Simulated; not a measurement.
# Na3Mo: from a guess to a relaxed structure, part 2 of 4

The task: take a trial cell of Na3Mo to zero force and stress.

DFT PBE, scalar-relativistic, plane waves, PAW.

## Step 4: Spin check on a coarse mesh

input.yaml reads:

```yaml
crystal:
  lattice:
    - [-3.0132699694, 3.0132699694, 3.0132699694]
    - [3.0132699694, -3.0132699694, 3.0132699694]
    - [3.0132699694, 3.0132699694, -3.0132699694]
  atoms:
    - { symbol: Na, position: [0.0, 0.5, 0.5] }
    - { symbol: Na, position: [0.5, 0.0, 0.5] }
    - { symbol: Na, position: [0.5, 0.5, 0.0] }
    - { symbol: Mo, position: [0.0, 0.0, 0.0], spin: 1.0 }
basis:
  ecutwfc: 420
kpoints:
  mp_grid: { grid: [4, 4, 4] }
hamiltonian:
  xc: pbe
scf:
  occupations: { method: gaussian, width: 0.1 }
  lower_state_search: "off"
output:
  forces: true
  stress: true
  eigenvalues: true
  populations: true
magnetization:
  spin_polarized: true
```

Command:

```console
dft run input.yaml --threads 1 --pin off --max-ram 2048MiB --backend cpu --events-out ev --progress --plain --runs-dir out
```

The log of the run (excerpt; [...] marks lines left out):

```text
[...]
SCF converged after 12 iterations
Magnetization: 4.4132 μB (22.7066 up, 18.2934 down)
Absolute magnetization: 4.6680 μB (∫|ρ↑−ρ↓|, with the PAW one-centre terms)
Spin contamination: 0.1705 ħ² per cell (⟨S²⟩ above its minimum at these occupations)
[...]
        0.000000       2.554210      -0.000000
        0.000000       0.000000       2.554210
  P = ⅓ Tr σ = 2.5542 GPa (25.542 kbar)
--- Band table (eV; the first three rows and the last of 16) ---
[... band rows left out ...]
[...]
--- Löwdin populations: 4 sites ---
  site symbol       q [e]    m [muB]
     0     Na      8.7985    -0.0960
     1     Na      8.7985    -0.0960
     2     Na      8.7985    -0.0960
     3     Mo     14.3765     4.6376
  spilling = 0.005562 (of n_electrons = 41.000000)
```

Run time: 2 s. Hardware: 1 thread of Intel Xeon 6975P-C (Granite Rapids), shared host; peak memory 0.39 GiB.

By site:

```csv
atom,moment in the atom's sphere (μB),Löwdin electrons
Na1,0.02,8.80
Na2,0.02,8.80
Na3,0.02,8.80
Mo4,3.46,14.38
```

The Löwdin counts miss 0.23 of the 41 electrons, which the atomic orbitals do not span, so they are no charges.

The same cell is solved with trial moments on Mo. The largest site moment that stays is 3.46 μB and the cell's total 4.41 μB. The workflow keeps spin only above 0.25 μB on a site, so spin is kept from here on.

## Step 5: Relaxation on the finer mesh

The end of the coarse run is made exact in the group found at a tolerance of 0.06 Å and reduced to its primitive cell.

Changes to input.yaml since step 4:

```diff
@@ -9,3 +9,3 @@
     - { symbol: Na, position: [0.5, 0.5, 0.0] }
-    - { symbol: Mo, position: [0.0, 0.0, 0.0], spin: 1.0 }
+    - { symbol: Mo, position: [0.0, 0.0, 0.0], spin: 3.81 }
 basis:
@@ -13,3 +13,3 @@
 kpoints:
-  mp_grid: { grid: [4, 4, 4] }
+  mp_grid: { grid: [12, 12, 12] }
 hamiltonian:
@@ -18,3 +18,2 @@
   occupations: { method: gaussian, width: 0.1 }
-  lower_state_search: "off"
 output:
@@ -26 +25,6 @@
   spin_polarized: true
+relax:
+  adjacent_minimum: "off"
+  f_tol: 0.01
+  max_steps: 80
+  cell: { stress_tol: 0.05 }
```

Command:

```console
dft run input.yaml --threads 1 --pin off --max-ram 2048MiB --backend cpu --events-out ev --progress --plain --runs-dir out
```

The log of the run:

```text
Warning: RAYON_NUM_THREADS=1 ignored (pool sized by the plan → 1); use --threads N
[... 9 set-up lines as earlier in the session ...]
Crystal: 4 atoms, lattice volume = 109.440 Å³
Basis set: ecut = 420 eV, 2123 PW (Γ), exchange–correlation on 72×72×72 points (8 copies of the dense FFT grid, shifted against one another)
Bands: 27, of which v1, the nominal top of the filled ones, is band 21 counted from 1 (20 counted from 0)
[... 1 set-up line as earlier in the session ...]
Space group: Im-3m (ITA 229), of the structure as read, at distance tolerance 4.8e-5 Å
Magnetic group: BNS 229.140 (UNI 1642), of the structure as read, at distance tolerance 4.8e-5 Å
k-points: 72 of 1728
[... 5 set-up lines as earlier in the session ...]
Initial density: superposition of atomic densities (chi_scale 0.1, normalization cell, long waves kept (reshape's long-wave potential 0.00 eV rms))
Starting moments: Σ|m| = 3.81 μB on 1 of 4 sites
[... 2 set-up lines as earlier in the session ...]
SCF iter   1: F=—  HF=-9411.613749 eV  |F-HF|=—  |Δ(HF+E_count)|=         —  Δρ=3.92e-2 (↑3.92e-2 ↓2.59e-2)  dr2=9.17e0  dr2_m=8.44e-2  M=4.134 μB ∫|m|=4.200 μB  β_m=0.30  ethr=3.10e-3  ⟨swp⟩=4.8  Hψ=13707  notcnv=0
Mixer restart at iter 1: flushing history
preconditioner: auto → Kerker (q_TF=auto, 2.316 Å⁻¹)  [metal: Δε(μ)=0.004 eV  Ē_g=3.713 eV  σ=0.100 eV  W_gap=0.02  n_scr=18 (ndim 8)  ℏωp=10.6 eV  f_vac=0.000  D(μ)=2.34/eV (n_scr^D=12)]
spin=Collinear: Kerker preconditioning applied to the charge; magnetization (m = ρ↑ − ρ↓) channel mixes plain (no charge-response kernel on spin).
SCF iter   2: F=—  HF=-9410.923013 eV  |F-HF|=—  |Δ(HF+E_count)|=   6.91e-1  Δρ=2.08e-2 (↑2.08e-2 ↓1.93e-2)  dr2=3.96e0  dr2_m=1.31e-2  M=4.217 μB ∫|m|=4.299 μB  β_m=0.54  ethr=3.10e-3  ⟨swp⟩=2.5  Hψ=7536  notcnv=0  defer=170
SCF iter   3: F=—  HF=-9409.975249 eV  |F-HF|=—  |Δ(HF+E_count)|=   9.48e-1  Δρ=8.97e-3 (↑8.97e-3 ↓5.93e-3)  dr2=1.04e-1  dr2_m=3.48e-2  M=4.385 μB ∫|m|=4.520 μB  β_m=0.77  ethr=3.10e-3  ⟨swp⟩=3.2  Hψ=8246  notcnv=0  defer=173
SCF iter   4: F=—  HF=-9410.203925 eV  |F-HF|=—  |Δ(HF+E_count)|=         —  Δρ=2.77e-3 (↑2.77e-3 ↓2.04e-3)  dr2=4.41e-3  dr2_m=4.61e-3  M=4.471 μB ∫|m|=4.667 μB  β_m=0.77  ethr=2.53e-4  ⟨swp⟩=2.1  Hψ=8341  notcnv=0  defer=174
Mixer restart at iter 4: flushing history
SCF iter   5: F=—  HF=-9410.208738 eV  |F-HF|=—  |Δ(HF+E_count)|=   4.81e-3  Δρ=1.16e-3 (↑1.16e-3 ↓6.37e-4)  dr2=2.15e-3  dr2_m=4.98e-4  M=4.463 μB ∫|m|=4.683 μB  β_m=0.88  ethr=1.07e-5  ⟨swp⟩=2.9  Hψ=6821  notcnv=0  defer=174
SCF iter   6: F=—  HF=-9410.210550 eV  |F-HF|=—  |Δ(HF+E_count)|=   1.81e-3  Δρ=3.35e-4 (↑3.35e-4 ↓2.83e-4)  dr2=1.93e-4  dr2_m=2.03e-5  M=4.453 μB ∫|m|=4.692 μB  β_m=0.86  ethr=5.24e-6  ⟨swp⟩=2.0  Hψ=5993  notcnv=0  defer=174
SCF iter   7: F=—  HF=-9410.210614 eV  |F-HF|=—  |Δ(HF+E_count)|=   6.36e-5  Δρ=1.07e-4 (↑1.07e-4 ↓8.53e-5)  dr2=3.92e-5  dr2_m=3.73e-6  M=4.450 μB ∫|m|=4.696 μB  β_m=0.93  ethr=4.71e-7  ⟨swp⟩=2.0  Hψ=6718  notcnv=0  defer=174
SCF iter   8: F=—  HF=-9410.210640 eV  |F-HF|=—  |Δ(HF+E_count)|=   2.60e-5  Δρ=4.24e-5 (↑4.24e-5 ↓3.57e-5)  dr2=7.51e-6  dr2_m=3.54e-7  M=4.450 μB ∫|m|=4.697 μB  β_m=0.97  ethr=9.55e-8  ⟨swp⟩=2.4  Hψ=6239  notcnv=0  defer=174
SCF iter   9: F=—  HF=-9410.210640 eV  |F-HF|=—  |Δ(HF+E_count)|=   1.85e-8  Δρ=1.20e-5 (↑1.20e-5 ↓8.80e-6)  dr2=9.86e-7  dr2_m=2.31e-8  M=4.450 μB ∫|m|=4.697 μB  β_m=0.98  ethr=1.83e-8  ⟨swp⟩=2.1  Hψ=6316  notcnv=0  defer=174
iter 10 did not close the SCF: its close was put off until two iterations running show no level that it waits for move by more than its bar (scf_convergence_deferred on its scf_iter line)
SCF iter  10: F=-9410.210640 eV  HF=-9410.210640 eV  |F-HF|=1.38e-8  |Δ(HF+E_count)|=   6.22e-8  Δρ=4.24e-6 (↑3.18e-6 ↓4.24e-6)  dr2=7.92e-8  dr2_m=3.20e-9  M=4.450 μB ∫|m|=4.697 μB  β_m=0.99  ethr=2.44e-10  ⟨swp⟩=6.6  Hψ=15192  notcnv=0
iter 11 did not close the SCF: its close was put off until two iterations running show no level that it waits for move by more than its bar (scf_convergence_deferred on its scf_iter line)
SCF iter  11: F=-9410.210640 eV  HF=-9410.210640 eV  |F-HF|=1.97e-9  |Δ(HF+E_count)|=   4.56e-8  Δρ=8.60e-7 (↑7.46e-7 ↓8.60e-7)  dr2=2.75e-9  dr2_m=1.78e-10  M=4.450 μB ∫|m|=4.697 μB  β_m=1.00  ethr=1.93e-10  ⟨swp⟩=2.0  Hψ=11102  notcnv=0
SCF iter  12: F=-9410.210640 eV  HF=-9410.210640 eV  |F-HF|=1.64e-11  |Δ(HF+E_count)|=   3.98e-9  Δρ=2.48e-7 (↑1.54e-7 ↓2.48e-7)  dr2=2.12e-10  dr2_m=1.08e-11  M=4.450 μB ∫|m|=4.697 μB  ethr=6.71e-12  ⟨swp⟩=1.1  Hψ=9139  notcnv=0
SCF 1 converged in 12 iterations: F = -9410.210640 eV  dr2 = 2.12e-10
relax step   1: F+E_penalty+E_count = -9410.21063982 eV  Δ(F+E_penalty+E_count) = +0.000e0 eV  max|allowed force component| = 1.843e-29 eV/Å  Δτ_max = 0.0000 Å  P = +2.789 GPa  Ω = 109.440 Å³  (12 SCF iters, dr2 threshold 1.00e-7 eV, accepted)
[... 18 lines left out ...]
relax step   2: F+E_penalty+E_count = -9410.32990492 eV  Δ(F+E_penalty+E_count) = -1.193e-1 eV  max|allowed force component| = 1.740e-29 eV/Å  Δτ_max = 0.0000 Å  P = +1.320 GPa  Ω = 118.961 Å³  energy of the carried Pulay correction = -5.745e-4 eV  (8 SCF iters, dr2 threshold 4.00e-7 eV, accepted)
[... 15 lines left out ...]
relax step   3: F+E_penalty+E_count = -9410.37529622 eV  Δ(F+E_penalty+E_count) = -4.539e-2 eV  max|allowed force component| = 9.685e-29 eV/Å  Δτ_max = 0.0000 Å  P = +0.202 GPa  Ω = 129.042 Å³  energy of the carried Pulay correction = -1.133e-3 eV  (8 SCF iters, dr2 threshold 4.00e-7 eV, accepted)
[... 15 lines left out ...]
relax step   4: F+E_penalty+E_count = -9410.37656363 eV  Δ(F+E_penalty+E_count) = -1.267e-3 eV  max|allowed force component| = 2.095e-29 eV/Å  Δτ_max = 0.0000 Å  P = -0.010 GPa  Ω = 131.383 Å³  energy of the carried Pulay correction = -1.256e-3 eV  (8 SCF iters, dr2 threshold 1.02e-7 eV, accepted)
[... 15 lines left out ...]
relax step   5: F+E_penalty+E_count = -9410.37881557 eV  Δ(F+E_penalty+E_count) = -2.252e-3 eV  max|allowed force component| = 1.942e-29 eV/Å  Δτ_max = 0.0000 Å  P = +0.029 GPa  Ω = 131.383 Å³  stress off target by 2.94e-2 GPa  SCF on the basis re-selected at this cell (its energy is not comparable with the rows above)  (9 SCF iters)
basis re-selected at this cell: Δ(F+E_penalty+E_count) = -2.252e-3 eV, ΔP = +0.039 GPa vs the last step (what re-selecting the basis moved, of the pressure what is left beyond the Pulay correction that the steps carried, after the strain that the cell walked since its last selection, with what the two solves' SCF thresholds leave and, on support functions, any second-order correction that the steps lacked; it is no measure of the basis error at this ecutwfc). The dense FFT grid was sized anew with the basis: this SCF ran on 40×40×40 points, the steps before it on 36×36×36, so part of this shift can come from that change (see relax.cell in the input reference). This SCF's stress stands 2.94e-2 GPa from its target on what of the cell is left free (relax.cell.stress_tol is 5.00e-2 GPa) and its largest allowed force component is 1.94e-29 eV/Å (relax.f_tol is 1.00e-2 eV/Å): within both
SCF converged after 9 iterations
Magnetization: 4.6871 μB (22.8435 up, 18.1565 down)
Absolute magnetization: 4.9602 μB (∫|ρ↑−ρ↓|, with the PAW one-centre terms)
Spin contamination: 0.1793 ħ² per cell (⟨S²⟩ above its minimum at these occupations)
Per-site moments (μB) at R_I (Å): [(0.006874494848551836, 1.3210435458126), (0.006874494848551644, 1.3210435458126), (0.00687449484855134, 1.3210435458126), (3.820670658736475, 1.3210435458126)]
Free energy (F): -9410.378816 eV
Harris-Foulkes:  -9410.378816 eV  (|F-HF|=1.09e-11)
Internal energy: -9410.367493 eV  (E = F + TS)
E sigma→0 (E₀):  -9410.373154 eV
Entropy (-TS):   -0.011323 eV (-2.831 meV/atom)
Fermi energy:    3.656694 eV
--- Per-component energies (eV) ---
  E_band       = -954.047127
  E_kinetic    = 799.982407
  E_local      = -5737.683588  (includes V_loc(G=0)·N_el)
  E_nonlocal   = 495.229959
  E_hartree    = 2063.961407
  E_xc         = -295.540712
  E_vxc        = -372.666728  (∫ρ·V_xc dr)
  E_paw        = -3993.257036  (= ΣΔE_a)
  E_vpaw       = -266.831769  (= ΣTr[D̂ρ^β])
  E_aug_tail   = -0.000041  (compensation charges beyond the density's cutoff)
  E_ewald      = -2743.059888
  E_smearing   = -0.011323  (= −TS)
  E_closure    = 0.000000  (closes the sum)
  Σ components = -9410.378816   (vs F -9410.378816, Δ=0.00e0)
--- Forces (eV/Å), atoms counted from 1 ---
  atom   1  Na    -0.00000000    -0.00000000     0.00000000
  atom   2  Na     0.00000000    -0.00000000    -0.00000000
  atom   3  Na     0.00000000    -0.00000000     0.00000000
  atom   4  Mo    -0.00000000     0.00000000     0.00000000
  max |Σ_I F_I| component: 6.09e-29 eV/Å
--- Stress (GPa, compression-positive) ---
        0.029447      -0.000000       0.000000
        0.000000       0.029447      -0.000000
       -0.000000       0.000000       0.029447
  P = ⅓ Tr σ = 0.0294 GPa (0.294 kbar)
--- Band table (eV; the first three rows and the last of 144) ---
  k-point 0 ↑: bands = ["-58.1236", "-49.1011", "-49.0936", "-49.0936", "-32.3568", "-32.3568", "-32.3568", "-21.0656", "-21.0656", "-21.0656", "-21.0088", "-21.0088", "-21.0088", "-20.9842", "-20.9842", "-20.9842", "-0.3241", "2.0528", "2.0528", "2.0528", "2.0759", "2.0759", "6.4608", "6.4608", "6.4608", "7.4645", "7.4645"]
[... 3 lines left out ...]
--- Relaxed structure (4 steps of the walk, 4 accepted, 1 SCFs on fresh bases) ---
  F+E_penalty+E_count = -9410.37881557 eV   max|allowed force component| = 1.942e-29 eV/Å   (the final SCF, on the basis selected at the relaxed cell)
  cell:  # Å, volume = 131.3831 Å³
    - [-3.202529808030545, 3.202529808030545, 3.202529808030545]
    - [3.202529808030545, -3.202529808030545, 3.202529808030545]
    - [3.202529808030545, 3.202529808030545, -3.202529808030545]
  atoms:
    - { symbol: Na, position: [-1.4594879507826521e-34, 0.5, 0.5] }
    - { symbol: Na, position: [0.5, -2.912487733902194e-34, 0.5] }
    - { symbol: Na, position: [0.5, 0.5, -7.139862651614574e-35] }
    - { symbol: Mo, position: [2.4966776695793083e-36, -3.620182621456993e-36, -3.287292265473526e-36] }
--- Löwdin populations: 4 sites ---
  site symbol       q [e]    m [muB]
     0     Na      8.8429    -0.0833
     1     Na      8.8429    -0.0833
     2     Na      8.8429    -0.0833
     3     Mo     14.2528     4.8884
  spilling = 0.005333 (of n_electrons = 41.000000)
```

Wall time 61 s (1 thread of Intel Xeon 6975P-C (Granite Rapids), shared host); peak memory 0.69 GiB.

Step by step:

```csv
step,energy from step 1 (eV/cell),largest force component (eV/Å),pressure (GPa),volume (Å³)
1,0.0000,0.0000,2.79,109.44
2,-0.1193,0.0000,1.32,118.96
3,-0.1647,0.0000,0.20,129.04
4,-0.1659,0.0000,-0.01,131.38
5,-0.1682,0.0000,0.03,131.38
```

Step 1 is the start. Step 5 repeats the geometry before it on a plane-wave basis chosen anew for that cell, so its energy need not be comparable with the rows above.

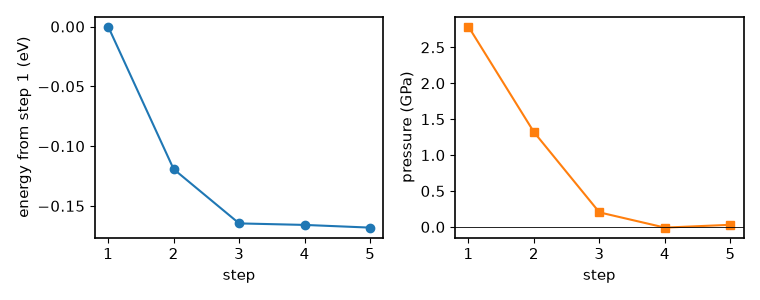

Energy and pressure along the relaxation.

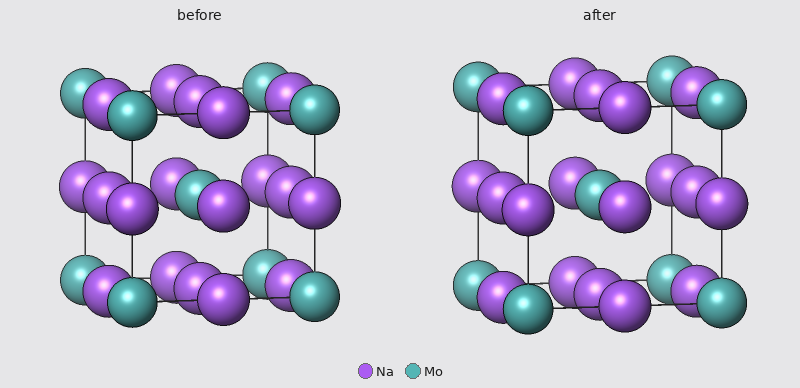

Before and after, at one scale.

Lengths and angles in the start's conventional setting:

|  | before | after | change |
| --- | --- | --- | --- |
| a (Å) | 6.027 | 6.405 | +6.3 % |
| b (Å) | 6.027 | 6.405 | +6.3 % |
| c (Å) | 6.027 | 6.405 | +6.3 % |
| volume (Å³/atom) | 27.36 | 32.85 | +20.1 % |
| shortest distance (Å) | 3.013 | 3.203 | +6.3 % |
| space group (0.01 Å) | Im-3m | Im-3m | same |

The run keeps the 48 symmetry operations of the start, so it could not have lowered the symmetry.

Per atom:

```
atom  moment in the atom's sphere (μB)  Löwdin electrons
 Na1                              0.01              8.84
 Na2                              0.01              8.84
 Na3                              0.01              8.84
 Mo4                              3.82             14.25
```

The Löwdin counts miss 0.22 of the 41 electrons, which the atomic orbitals do not span, so they are no charges.

(Part 2 of 4 ends here.)
